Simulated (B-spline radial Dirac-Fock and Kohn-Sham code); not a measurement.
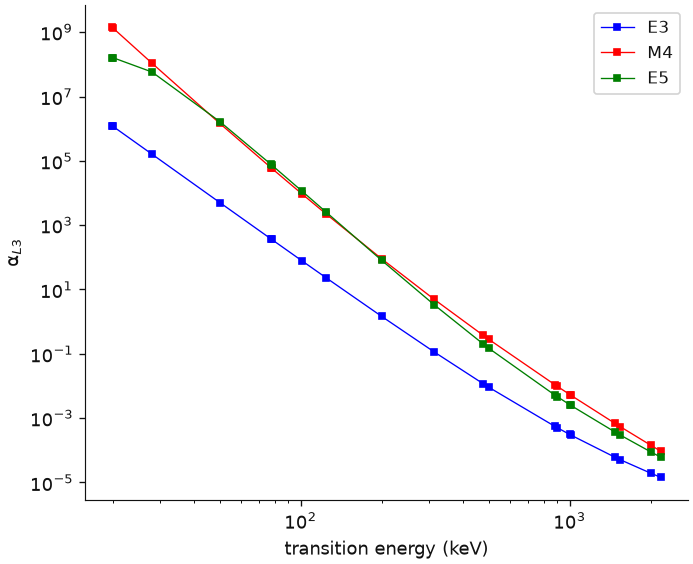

L3-subshell internal conversion coefficients against transition energy, at the marked points and joined by straight lines (also across edges). System: protactinium (Z = 91). Level of theory: a Dirac–Hartree–Slater potential of the neutral atom, no hole, surface-current nucleus; calculated with a B-spline radial atomic code.

Above what energy does an E3 transition emit more photons than L3-subshell conversion electrons?

Answer. Between 200 and 313 keV, where α drops through 1.

How do the multipoles rank at 1540 keV?

Answer. M4 (5.44 × 10⁻⁴), E5 (2.99 × 10⁻⁴), E3 (5.10 × 10⁻⁵).
